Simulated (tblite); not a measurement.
# Run report: C$_{4}$H$_{12}$GeS, geometry relaxation

The run: geometry relaxation of C$_{4}$H$_{12}$GeS. Method and program: GFN2-xTB geometry optimisation, gas phase (tblite 0.8.0).

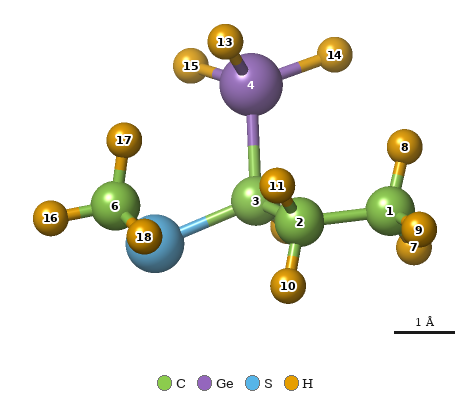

**Figure 1.** The input geometry (ball-and-stick view, seen at a tilt; atoms are numbered from 1 in the order of the input). Sticks mark near contacts.

### Summary

| quantity | value |
| --- | --- |
| outcome | converged |
| total energy | −539.7543 eV |
| hardware | 1 CPU thread, shared host |
| wall time | 0.73 s |
| peak memory | 0.2 GiB |

### Input file
```
{"job": {"xc": "GFN2-xTB", "basis": "xTB", "kind": "relax"}, "charge": 0, "multiplicity": 1}
C      2.270400     0.315000     0.364600
C      0.923200    -0.417300     0.456800
C      0.094000    -0.282800    -0.809400
Ge    -0.695800     1.516500    -0.996300
S     -1.223900    -1.565500    -0.933000
C     -2.051500    -1.300700     0.664600
H      2.853300    -0.060200    -0.498100
H      2.103600     1.413400     0.248300
H      2.851700     0.150800     1.296200
H      1.139600    -1.498600     0.649500
H      0.366000    -0.031900     1.341200
H      0.739600    -0.433100    -1.692800
H     -1.341500     1.957100     0.360400
H      0.421200     2.519300    -1.368100
H     -1.769000     1.505100    -2.106200
H     -2.983100    -1.896700     0.701100
H     -2.310500    -0.231300     0.814900
H     -1.396100    -1.652600     1.494600
```

The first line tells a small driver script what to run in tblite; the rest is the geometry in Å.

Run as:
```bash
OMP_NUM_THREADS=1 python <driver script> task.json out
```

### What the program printed
```
step      E/eV     max force
  0    -539.53436    0.944
  1    -539.62193    0.653
  2    -539.67564    0.376
  3    -539.68959    0.247
  4    -539.70309    0.223
  5    -539.70721    0.153
  6    -539.71148    0.154
  7    -539.71397    0.159
  8    -539.71704    0.125
  9    -539.71911    0.102
 10    -539.72067    0.086
 11    -539.72185    0.097
 12    -539.72292    0.090
 13    -539.72372    0.069
 14    -539.72426    0.050
 15    -539.72475    0.073
 16    -539.72536    0.082
 17    -539.72603    0.091
 18    -539.72655    0.059
 19    -539.72691    0.044
 20    -539.72726    0.054
 21    -539.72773    0.073
 22    -539.72827    0.079
 23    -539.72877    0.047
 24    -539.72920    0.045
 25    -539.72965    0.057
 26    -539.73014    0.073
 27    -539.73054    0.054
 28    -539.73077    0.033
 29    -539.73077    0.033
 30    -539.73085    0.031
 31    -539.73118    0.030
 32    -539.73128    0.033
 33    -539.73158    0.041
 34    -539.73174    0.038
 35    -539.73192    0.029
 36    -539.73208    0.032
 37    -539.73227    0.032
 38    -539.73247    0.032
 39    -539.73270    0.035
 40    -539.73299    0.041
 41    -539.73341    0.046
 42    -539.73392    0.056
 43    -539.73446    0.067
 44    -539.73500    0.063
 45    -539.73555    0.066
 46    -539.73616    0.065
 47    -539.73680    0.067
 48    -539.73747    0.073
 49    -539.73816    0.064
 50    -539.73891    0.066
 51    -539.73974    0.063
 52    -539.74063    0.072
 53    -539.74151    0.075
 54    -539.74240    0.086
 55    -539.74346    0.089
 56    -539.74482    0.103
 57    -539.74640    0.106
 58    -539.74788    0.089
 59    -539.74902    0.076
 60    -539.74944    0.094
 61    -539.75039    0.084
 62    -539.75089    0.049
 63    -539.75145    0.036
 64    -539.75162    0.039
 65    -539.75195    0.035
 66    -539.75220    0.038
 67    -539.75244    0.034
 68    -539.75260    0.037
 69    -539.75275    0.039
 70    -539.75290    0.035
 71    -539.75305    0.042
 72    -539.75316    0.032
 73    -539.75324    0.024
 74    -539.75332    0.024
 75    -539.75342    0.027
 76    -539.75354    0.034
 77    -539.75364    0.025
 78    -539.75371    0.018
 79    -539.75377    0.015
 80    -539.75383    0.018
 81    -539.75388    0.017
 82    -539.75391    0.013
 83    -539.75394    0.012
 84    -539.75396    0.010
 85    -539.75398    0.012
 86    -539.75400    0.012
 87    -539.75402    0.012
 88    -539.75403    0.010
 89    -539.75405    0.008
 90    -539.75406    0.007
 91    -539.75407    0.011
 92    -539.75408    0.012
 93    -539.75410    0.010
 94    -539.75411    0.009
 95    -539.75412    0.011
 96    -539.75413    0.014
 97    -539.75415    0.013
 98    -539.75417    0.010
 99    -539.75418    0.008
100    -539.75420    0.009
101    -539.75422    0.012
102    -539.75423    0.009
103    -539.75424    0.006
104    -539.75424    0.006
105    -539.75425    0.009
106    -539.75425    0.007
107    -539.75425    0.004
108    -539.75426    0.002
```

### Trajectory as extended XYZ (Å, eV, eV/Å), 12 frames, from step=0 to step=108
```
18
Properties=species:S:1:pos:R:3:forces:R:3 step=0 energy=-539.53436
C     2.2704    0.3150    0.3646    0.0030   0.3400   0.0490
C     0.9232   -0.4173    0.4568    0.4130  -0.6230   0.5760
C     0.0940   -0.2828   -0.8094    0.1860   0.0540  -0.0400
Ge   -0.6958    1.5165   -0.9963   -0.3750   0.6100  -0.0280
S    -1.2239   -1.5655   -0.9330    0.1150   0.2190   0.2940
C    -2.0515   -1.3007    0.6646   -0.2390  -0.0290   0.8090
H     2.8533   -0.0602   -0.4981   -0.2890   0.2620   0.5050
H     2.1036    1.4134    0.2483    0.1720  -0.8030   0.0330
H     2.8517    0.1508    1.2962   -0.3390   0.1050  -0.6390
H     1.1396   -1.4986    0.6495   -0.1940   0.6160  -0.1300
H     0.3660   -0.0319    1.3412    0.2570  -0.1800  -0.5360
H     0.7396   -0.4331   -1.6928   -0.2920  -0.2490   0.2860
H    -1.3415    1.9571    0.3604    0.3210  -0.0780  -0.7120
H     0.4212    2.5193   -1.3681   -0.5320  -0.2640   0.1560
H    -1.7690    1.5051   -2.1062    0.4220   0.0910   0.4910
H    -2.9831   -1.8967    0.7011    0.5710   0.3000  -0.2660
H    -2.3105   -0.2313    0.8149    0.2140  -0.6490  -0.2100
H    -1.3961   -1.6526    1.4946   -0.4130   0.2770  -0.6380
18
Properties=species:S:1:pos:R:3:forces:R:3 step=9 energy=-539.71911
C     2.2673    0.3141    0.3663   -0.0590  -0.0450   0.0060
C     0.9431   -0.4338    0.4719    0.0080  -0.0040  -0.0500
C     0.1013   -0.2737   -0.7849    0.0240   0.0120   0.0020
Ge   -0.6917    1.5272   -0.9989   -0.0210   0.1000   0.0020
S    -1.2063   -1.5451   -0.8997   -0.0350  -0.0320   0.0770
C    -2.0523   -1.2998    0.6872    0.0080  -0.0150  -0.0820
H     2.8448   -0.0471   -0.4841   -0.0240   0.0260   0.0490
H     2.0926    1.3835    0.2422    0.0110  -0.0350   0.0010
H     2.8475    0.1589    1.2741    0.0200   0.0380  -0.0460
H     1.1347   -1.4975    0.6341    0.0420  -0.0280   0.0450
H     0.3833   -0.0484    1.3313    0.0630  -0.0570  -0.0110
H     0.7040   -0.4911   -1.6689    0.0720  -0.0210  -0.0080
H    -1.3151    1.9859    0.2828   -0.0010   0.0370   0.0110
H     0.3494    2.5366   -1.3550    0.0030   0.0610  -0.0270
H    -1.7391    1.5281   -2.0563   -0.0210  -0.0120  -0.0210
H    -2.9544   -1.8997    0.6465   -0.0300  -0.0150   0.0160
H    -2.3057   -0.2493    0.8053   -0.0230  -0.0080   0.0120
H    -1.4122   -1.6424    1.4945   -0.0360  -0.0030   0.0240
18
Properties=species:S:1:pos:R:3:forces:R:3 step=19 energy=-539.72691
C     2.2703    0.3123    0.3638   -0.0190   0.0000   0.0150
C     0.9577   -0.4492    0.4751   -0.0260  -0.0080  -0.0080
C     0.1120   -0.2735   -0.7755   -0.0310   0.0070  -0.0130
Ge   -0.6818    1.5423   -1.0011    0.0060  -0.0130   0.0130
S    -1.2001   -1.5455   -0.8866   -0.0110  -0.0040   0.0020
C    -2.0695   -1.3063    0.6872   -0.0040   0.0140  -0.0020
H     2.8471   -0.0442   -0.4879   -0.0040   0.0230   0.0230
H     2.0771    1.3774    0.2355    0.0210   0.0030  -0.0080
H     2.8603    0.1737    1.2666    0.0260   0.0150  -0.0050
H     1.1603   -1.5134    0.6294    0.0190  -0.0020  -0.0210
H     0.4000   -0.0845    1.3427    0.0350  -0.0010   0.0270
H     0.7195   -0.4955   -1.6574   -0.0180   0.0040  -0.0010
H    -1.3073    2.0202    0.2744    0.0040  -0.0010   0.0160
H     0.3306    2.5794   -1.3770    0.0100  -0.0250  -0.0150
H    -1.7393    1.5240   -2.0529    0.0070  -0.0270   0.0060
H    -2.9712   -1.9085    0.6410    0.0100  -0.0030  -0.0350
H    -2.3295   -0.2572    0.8021   -0.0180   0.0130   0.0090
H    -1.4450   -1.6452    1.5090   -0.0080   0.0040  -0.0040
18
Properties=species:S:1:pos:R:3:forces:R:3 step=29 energy=-539.73077
C     2.2767    0.3224    0.3634   -0.0090  -0.0110   0.0050
C     0.9749   -0.4586    0.4791   -0.0100  -0.0040  -0.0070
C     0.1114   -0.2681   -0.7578    0.0050  -0.0060  -0.0110
Ge   -0.6786    1.5447   -0.9895    0.0100  -0.0290   0.0040
S    -1.2025   -1.5362   -0.8787   -0.0020   0.0010   0.0150
C    -2.0945   -1.3015    0.6827    0.0000   0.0040  -0.0030
H     2.8530   -0.0308   -0.4894    0.0100   0.0310   0.0030
H     2.0731    1.3857    0.2316   -0.0040  -0.0170   0.0000
H     2.8758    0.1960    1.2623    0.0030  -0.0020  -0.0020
H     1.1934   -1.5239    0.6019    0.0220   0.0050   0.0000
H     0.4306   -0.1241    1.3671   -0.0030   0.0110  -0.0080
H     0.7082   -0.4855   -1.6481    0.0120  -0.0020  -0.0060
H    -1.2915    2.0403    0.2848    0.0010   0.0150  -0.0010
H     0.3313    2.5669   -1.4092    0.0070  -0.0110   0.0120
H    -1.7344    1.4880   -2.0403   -0.0270   0.0040   0.0190
H    -2.9879   -1.9139    0.6131   -0.0030   0.0090   0.0060
H    -2.3673   -0.2557    0.8025   -0.0040   0.0010  -0.0220
H    -1.4803   -1.6395    1.5127   -0.0080   0.0010  -0.0030
18
Properties=species:S:1:pos:R:3:forces:R:3 step=39 energy=-539.73270
C     2.2771    0.3279    0.3628   -0.0110  -0.0120   0.0100
C     0.9804   -0.4630    0.4727   -0.0080   0.0020   0.0210
C     0.1144   -0.2798   -0.7632    0.0000  -0.0130   0.0050
Ge   -0.6792    1.5329   -0.9843   -0.0120   0.0200   0.0020
S    -1.1972   -1.5510   -0.8761    0.0060  -0.0080  -0.0060
C    -2.0983   -1.2960    0.6758   -0.0030   0.0080   0.0150
H     2.8603   -0.0110   -0.4915   -0.0140   0.0280   0.0030
H     2.0639    1.3910    0.2436    0.0100  -0.0250  -0.0070
H     2.8748    0.1955    1.2620    0.0040   0.0080  -0.0060
H     1.2052   -1.5258    0.6049    0.0160   0.0080  -0.0280
H     0.4313   -0.1258    1.3560   -0.0070   0.0030   0.0300
H     0.7117   -0.4956   -1.6535   -0.0070   0.0040  -0.0140
H    -1.2809    2.0472    0.2898    0.0250  -0.0220   0.0120
H     0.3385    2.5477   -1.4042   -0.0120  -0.0100  -0.0190
H    -1.7584    1.4901   -2.0141    0.0170  -0.0040   0.0070
H    -2.9942   -1.9053    0.6126    0.0000   0.0010  -0.0130
H    -2.3680   -0.2482    0.7817   -0.0090   0.0190  -0.0240
H    -1.4901   -1.6244    1.5133    0.0050  -0.0070   0.0120
18
Properties=species:S:1:pos:R:3:forces:R:3 step=49 energy=-539.73816
C     2.2688    0.3577    0.3699   -0.0220  -0.0210  -0.0160
C     0.9983   -0.4765    0.4654   -0.0030  -0.0220   0.0200
C     0.1176   -0.3126   -0.7629    0.0260  -0.0050  -0.0170
Ge   -0.6790    1.4972   -0.9573   -0.0180   0.0610  -0.0090
S    -1.1651   -1.6106   -0.8538    0.0070  -0.0100  -0.0260
C    -2.1151   -1.2668    0.6481   -0.0310   0.0010   0.0100
H     2.8482    0.0696   -0.5053    0.0020   0.0090   0.0060
H     2.0251    1.4182    0.2898    0.0080  -0.0310   0.0260
H     2.8814    0.2041    1.2567   -0.0120   0.0420  -0.0380
H     1.2596   -1.5322    0.5791    0.0190  -0.0190   0.0070
H     0.4376   -0.1704    1.3530    0.0100  -0.0130   0.0350
H     0.7033   -0.5169   -1.6622    0.0520  -0.0080  -0.0200
H    -1.1790    2.0187    0.3582    0.0210   0.0100  -0.0230
H     0.3382    2.4753   -1.4525   -0.0160   0.0220  -0.0120
H    -1.8158    1.4828   -1.9251    0.0050  -0.0220   0.0290
H    -3.0149   -1.8689    0.5902   -0.0300  -0.0290  -0.0100
H    -2.3769   -0.2118    0.6715   -0.0200   0.0150   0.0340
H    -1.5411   -1.5504    1.5255    0.0030   0.0200   0.0050
18
Properties=species:S:1:pos:R:3:forces:R:3 step=58 energy=-539.74788
C     2.2558    0.3863    0.3769   -0.0360  -0.0040  -0.0060
C     1.0304   -0.5147    0.4688    0.0330  -0.0050   0.0090
C     0.1449   -0.3505   -0.7576    0.0190   0.0230   0.0470
Ge   -0.6514    1.4668   -0.9364   -0.0460   0.0630   0.0110
S    -1.1451   -1.6445   -0.8336    0.0250   0.0580  -0.0240
C    -2.1573   -1.2277    0.6116   -0.0060   0.0100   0.0080
H     2.8175    0.1659   -0.5312    0.0060   0.0170   0.0870
H     1.9495    1.4343    0.3477    0.0190  -0.0330   0.0040
H     2.9040    0.2420    1.2403   -0.0260  -0.0060  -0.0720
H     1.3387   -1.5614    0.5488    0.0270   0.0120  -0.0020
H     0.4657   -0.2643    1.3729    0.0120   0.0060  -0.0400
H     0.7415   -0.5473   -1.6538   -0.0620  -0.0470   0.0150
H    -1.0229    2.0126    0.4142    0.0140   0.0080  -0.0440
H     0.3042    2.4470   -1.5484   -0.0300  -0.0520   0.0030
H    -1.8846    1.4357   -1.7850    0.0500  -0.0170   0.0400
H    -3.0450   -1.8483    0.5498   -0.0050  -0.0200   0.0050
H    -2.4385   -0.1770    0.5760   -0.0060   0.0070  -0.0290
H    -1.6161   -1.4485    1.5273    0.0110  -0.0200  -0.0110
18
Properties=species:S:1:pos:R:3:forces:R:3 step=68 energy=-539.75260
C     2.2504    0.4038    0.3831   -0.0070   0.0040   0.0090
C     1.0530   -0.5316    0.4675    0.0010  -0.0190   0.0000
C     0.1536   -0.3662   -0.7472    0.0000   0.0190   0.0000
Ge   -0.6400    1.4530   -0.9151   -0.0090   0.0120  -0.0020
S    -1.1439   -1.6489   -0.8284    0.0110  -0.0170  -0.0050
C    -2.1828   -1.2077    0.5886    0.0030   0.0000  -0.0010
H     2.8130    0.2218   -0.5307   -0.0010   0.0050   0.0090
H     1.9147    1.4416    0.3841    0.0170   0.0210  -0.0070
H     2.9128    0.2562    1.2327   -0.0030  -0.0050   0.0050
H     1.3943   -1.5678    0.5287    0.0010  -0.0360  -0.0060
H     0.4871   -0.3107    1.3772    0.0060   0.0010   0.0000
H     0.7327   -0.5742   -1.6513    0.0000   0.0160   0.0000
H    -0.9411    2.0290    0.4371    0.0040   0.0120  -0.0070
H     0.2827    2.4069   -1.6038    0.0070  -0.0070  -0.0090
H    -1.9110    1.4019   -1.6968   -0.0100  -0.0010  -0.0050
H    -3.0609   -1.8429    0.5314    0.0010   0.0040   0.0090
H    -2.4729   -0.1612    0.5151   -0.0260   0.0040   0.0040
H    -1.6504   -1.3967    1.5161    0.0060  -0.0100   0.0070
18
Properties=species:S:1:pos:R:3:forces:R:3 step=78 energy=-539.75371
C     2.2539    0.4011    0.3876   -0.0070  -0.0020   0.0110
C     1.0547   -0.5334    0.4667   -0.0080  -0.0070  -0.0080
C     0.1513   -0.3566   -0.7434   -0.0110   0.0030  -0.0070
Ge   -0.6443    1.4611   -0.9174    0.0070  -0.0040  -0.0030
S    -1.1461   -1.6405   -0.8303    0.0010  -0.0040  -0.0070
C    -2.1851   -1.2116    0.5915    0.0060  -0.0050  -0.0030
H     2.8231    0.2183   -0.5221   -0.0080  -0.0070   0.0110
H     1.9235    1.4410    0.3847   -0.0040   0.0040   0.0000
H     2.9093    0.2522    1.2423    0.0080  -0.0030   0.0050
H     1.3930   -1.5721    0.5163    0.0090  -0.0090  -0.0060
H     0.4922   -0.3221    1.3809    0.0070   0.0130  -0.0070
H     0.7283   -0.5578   -1.6508   -0.0020   0.0000   0.0040
H    -0.9404    2.0568    0.4268   -0.0020   0.0040  -0.0040
H     0.2851    2.3982   -1.6208   -0.0070   0.0020  -0.0060
H    -1.9153    1.3966   -1.6994    0.0020   0.0110   0.0060
H    -3.0573   -1.8554    0.5379    0.0080  -0.0050  -0.0010
H    -2.4901   -0.1685    0.5236    0.0080  -0.0030   0.0040
H    -1.6445   -1.4012    1.5143   -0.0070   0.0120   0.0110
18
Properties=species:S:1:pos:R:3:forces:R:3 step=88 energy=-539.75403
C     2.2530    0.4007    0.3920   -0.0020  -0.0020   0.0030
C     1.0558   -0.5362    0.4647   -0.0070   0.0000  -0.0040
C     0.1512   -0.3561   -0.7442   -0.0090  -0.0030  -0.0030
Ge   -0.6437    1.4625   -0.9181    0.0020   0.0000  -0.0030
S    -1.1436   -1.6428   -0.8284    0.0020   0.0030  -0.0010
C    -2.1842   -1.2122    0.5917    0.0020  -0.0010  -0.0020
H     2.8237    0.2199   -0.5169    0.0030   0.0040   0.0040
H     1.9207    1.4400    0.3914    0.0000   0.0010  -0.0030
H     2.9066    0.2499    1.2478    0.0060  -0.0010   0.0010
H     1.3967   -1.5747    0.5077   -0.0020   0.0020   0.0030
H     0.4939   -0.3289    1.3799   -0.0030  -0.0020  -0.0020
H     0.7271   -0.5550   -1.6527   -0.0010  -0.0030   0.0040
H    -0.9319    2.0677    0.4233    0.0050   0.0000   0.0040
H     0.2804    2.3937   -1.6359   -0.0010   0.0020   0.0000
H    -1.9214    1.4026   -1.6889   -0.0030  -0.0010  -0.0010
H    -3.0525   -1.8614    0.5391    0.0020   0.0000   0.0040
H    -2.4940   -0.1709    0.5175    0.0010  -0.0020   0.0020
H    -1.6466   -1.3924    1.5183    0.0040   0.0020  -0.0050
18
Properties=species:S:1:pos:R:3:forces:R:3 step=98 energy=-539.75417
C     2.2514    0.3989    0.3950   -0.0020  -0.0020   0.0010
C     1.0521   -0.5361    0.4639   -0.0040   0.0010  -0.0060
C     0.1499   -0.3551   -0.7468   -0.0070  -0.0040  -0.0060
Ge   -0.6434    1.4646   -0.9216    0.0010   0.0050   0.0000
S    -1.1460   -1.6409   -0.8329    0.0030   0.0060   0.0040
C    -2.1805   -1.2141    0.5927    0.0040   0.0030  -0.0010
H     2.8260    0.2177   -0.5113   -0.0050   0.0000   0.0000
H     1.9211    1.4390    0.3931    0.0000  -0.0030  -0.0010
H     2.9024    0.2466    1.2527   -0.0010   0.0010   0.0040
H     1.3914   -1.5751    0.5073   -0.0030   0.0050   0.0050
H     0.4878   -0.3279    1.3776    0.0050  -0.0020  -0.0030
H     0.7269   -0.5562   -1.6539    0.0030   0.0030  -0.0010
H    -0.9252    2.0714    0.4207    0.0000  -0.0040   0.0020
H     0.2773    2.3980   -1.6415    0.0020  -0.0070  -0.0010
H    -1.9239    1.4064   -1.6886    0.0020  -0.0030   0.0040
H    -3.0466   -1.8667    0.5474    0.0060   0.0030   0.0000
H    -2.4942   -0.1738    0.5191   -0.0030  -0.0020   0.0030
H    -1.6353   -1.3904    1.5156   -0.0010  -0.0010  -0.0040
18
Properties=species:S:1:pos:R:3:forces:R:3 step=108 energy=-539.75426
C     2.2489    0.3984    0.3971    0.0000   0.0000   0.0000
C     1.0492   -0.5361    0.4626    0.0000  -0.0010   0.0000
C     0.1498   -0.3546   -0.7500   -0.0010  -0.0010   0.0000
Ge   -0.6424    1.4651   -0.9227    0.0000   0.0010   0.0010
S    -1.1470   -1.6388   -0.8364   -0.0010   0.0010   0.0000
C    -2.1772   -1.2130    0.5924    0.0000   0.0000   0.0000
H     2.8251    0.2179   -0.5082    0.0000  -0.0010   0.0000
H     1.9187    1.4385    0.3953    0.0000   0.0000  -0.0010
H     2.8975    0.2451    1.2565    0.0000   0.0020   0.0000
H     1.3877   -1.5752    0.5076    0.0000   0.0000   0.0010
H     0.4836   -0.3275    1.3752   -0.0010   0.0000  -0.0010
H     0.7283   -0.5556   -1.6563    0.0010   0.0000   0.0010
H    -0.9171    2.0704    0.4216    0.0000   0.0010   0.0010
H     0.2769    2.3953   -1.6480    0.0010   0.0000  -0.0010
H    -1.9267    1.4065   -1.6826   -0.0010   0.0000   0.0000
H    -3.0405   -1.8694    0.5517    0.0010   0.0000   0.0000
H    -2.4961   -0.1743    0.5195    0.0000   0.0000  -0.0020
H    -1.6275   -1.3861    1.5132    0.0000  -0.0020   0.0000
```

Hardware: one thread of Arm Neoverse V1. The machine was shared with other jobs.
